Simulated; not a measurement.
**Li3FeF6: a trial structure relaxed**

Where does Li3FeF6 go from the start given, Rb3YF6 type (I4/mmm, No. 139)?

Program: an electronic-structure code. Level of theory: DFT PBE, scalar-relativistic, plane waves, PAW. These are calculated values, not measurements.

1 further run of the same task is left out (it didn't finish).

### 1 Starting point

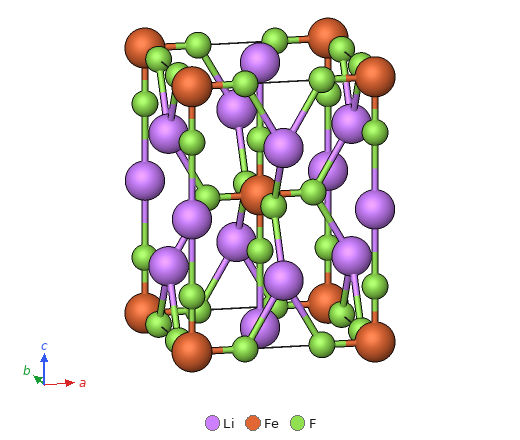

Start, viewed slightly off an axis; lithium purple, iron orange, fluorine green. Atoms on the faces are drawn again on the opposite ones. The cell drawn here is the conventional one.

Structure file:

```
CELL_PARAMETERS angstrom
-2.59325 2.59325 3.72160
2.59325 -2.59325 3.72160
2.59325 2.59325 -3.72160
ATOMIC_POSITIONS crystal
Li 0.75000 0.25000 0.50000
Li 0.25000 0.75000 0.50000
Li 0.50000 0.50000 0.00000
Fe 0.00000 0.00000 0.00000
F 0.21000 0.21000 0.00000
F 0.79000 0.79000 0.00000
F 0.00000 0.29000 0.29000
F 0.29000 0.00000 0.29000
F 0.00000 0.71000 0.71000
F 0.71000 0.00000 0.71000
```

### 2 A first look at the start

Contents of input.yaml:

```yaml
crystal:
  lattice:
    - [-2.5932458935, 2.5932458935, 3.7216047937]
    - [2.5932458935, -2.5932458935, 3.7216047937]
    - [2.5932458935, 2.5932458935, -3.7216047937]
  atoms:
    - { symbol: Li, position: [0.75, 0.25, 0.5] }
    - { symbol: Li, position: [0.25, 0.75, 0.5] }
    - { symbol: Li, position: [0.5, 0.5, 0.0] }
    - { symbol: Fe, position: [0.0, 0.0, 0.0], spin: 4.0 }
    - { symbol: F, position: [0.21, 0.21, 0.0] }
    - { symbol: F, position: [0.79, 0.79, 0.0] }
    - { symbol: F, position: [0.0, 0.29, 0.29] }
    - { symbol: F, position: [0.29, 0.0, 0.29] }
    - { symbol: F, position: [0.0, 0.71, 0.71] }
    - { symbol: F, position: [0.71, 0.0, 0.71] }
basis:
  ecutwfc: 420
kpoints:
  mp_grid: { grid: [6, 6, 6] }
hamiltonian:
  xc: pbe
scf:
  occupations: { method: gaussian, width: 0.1 }
  lower_state_search: "off"
output:
  forces: true
  stress: true
  eigenvalues: true
  populations: true
magnetization:
  spin_polarized: true
```

The run is started by

```console
$ dft run input.yaml --threads 1 --pin off --max-ram 2560MiB --backend cpu --events-out ev --progress --plain --runs-dir out
```

Log (excerpt; [...] marks lines left out):

```text
Warning: RAYON_NUM_THREADS=1 ignored (pool sized by the plan → 1); use --threads N
[...]
Pseudopotentials: kind: paw
Pseudopotential: Li, paw, valence charge 3, recommended cutoff 420 eV (normal), Li.paw
Pseudopotential: Fe, paw, valence charge 16, recommended cutoff 420 eV (normal), Fe.paw
Pseudopotential: F, paw, valence charge 7, recommended cutoff 420 eV (normal), F.paw
Functional definition: PBE
[...]
Crystal: 10 atoms, lattice volume = 100.110 Å³
Basis set: ecut = 420 eV, 1941 PW (Γ), exchange–correlation on 72×72×72 points (8 copies of the dense FFT grid, shifted against one another)
Bands: 46, of which v1, the nominal top of the filled ones, is band 34 counted from 1 (33 counted from 0)
Symmetry: 16 space group operations
[...]
  atom   7  F     16.93574968     0.00000000     0.00000000
  atom   8  F      0.00000000    16.93574968    -0.00000000
[...]
--- Stress (GPa, compression-positive) ---
       90.327538       0.000000       0.000000
        0.000000      90.327538       0.000000
       -0.000000       0.000000      56.571432
  P = ⅓ Tr σ = 79.0755 GPa (790.755 kbar)
--- Band table (eV; the first three rows and the last of 60) ---
[...]
--- Löwdin populations: 10 sites ---
  site symbol       q [e]    m [muB]
     0     Li      2.2727    -0.0077
     1     Li      2.2727    -0.0077
     2     Li      2.2680    -0.0130
     3     Fe     15.0156     0.7976
     4      F      7.5013     0.0125
     5      F      7.5013     0.0125
     6      F      7.4452     0.0485
     7      F      7.4452     0.0485
     8      F      7.4452     0.0485
     9      F      7.4452     0.0485
  spilling = 0.005784 (of n_electrons = 67.000000)
```

Wall time 24 s (1 thread of Arm Neoverse V2, shared host); peak memory 0.48 GiB.

By site:

| atom | moment in the atom's sphere (μB) | Löwdin electrons |
| --- | --- | --- |
| Li1 | 0.00 | 2.27 |
| Li2 | 0.00 | 2.27 |
| Li3 | 0.00 | 2.27 |
| Fe4 | 0.69 | 15.02 |
| F5 | 0.01 | 7.50 |
| F6 | 0.01 | 7.50 |
| F7 | 0.03 | 7.45 |
| F8 | 0.03 | 7.45 |
| F9 | 0.03 | 7.45 |
| F10 | 0.03 | 7.45 |

The Löwdin counts miss 0.39 of the 67 electrons, which the atomic orbitals do not span, so they are no charges.

From the probe: pressure 79.1 GPa, largest force 16.94 eV/Å, gap on this mesh none (metal). With stress or forces this large, a rough relaxation on a coarse mesh goes ahead of the careful one.

(Part 1 of 4 ends here.)
